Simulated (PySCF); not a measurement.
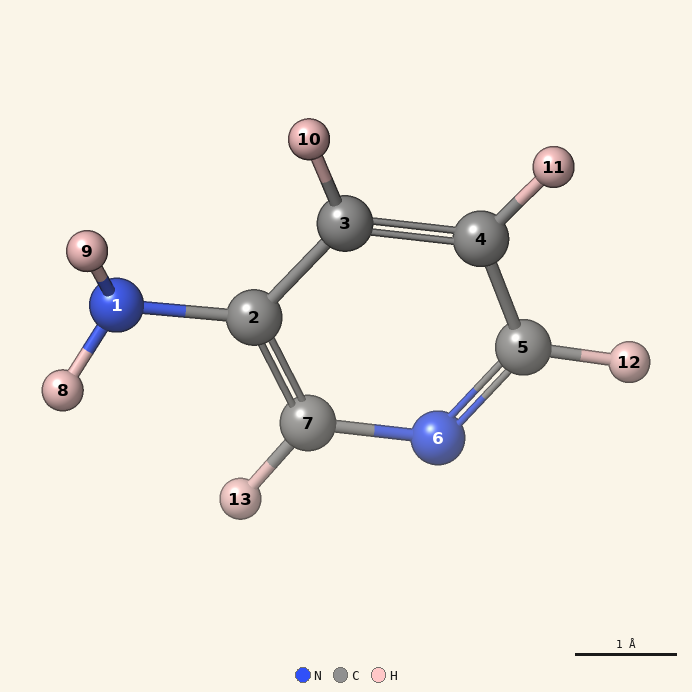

Orthographic view. Distant atoms are faded towards the background colour. The geometry was computed by an optimisation with PBE0-D3(BJ)/def2-TZVP. No frequency run is at hand to confirm it as a minimum.

List the bonded neighbours of every atom.

N1: C2, H8, H9
C2: N1, C3, C7
C3: C2, C4, H10
C4: C3, C5, H11
C5: C4, N6, H12
N6: C5, C7
C7: C2, N6, H13
(terminal hydrogens appear only as neighbours)

Run time: the PBE0-D3(BJ)/def2-TZVP geometry optimisation behind this took 4.7 min of wall time on one thread of Intel Xeon Platinum 8375C. Shared host.
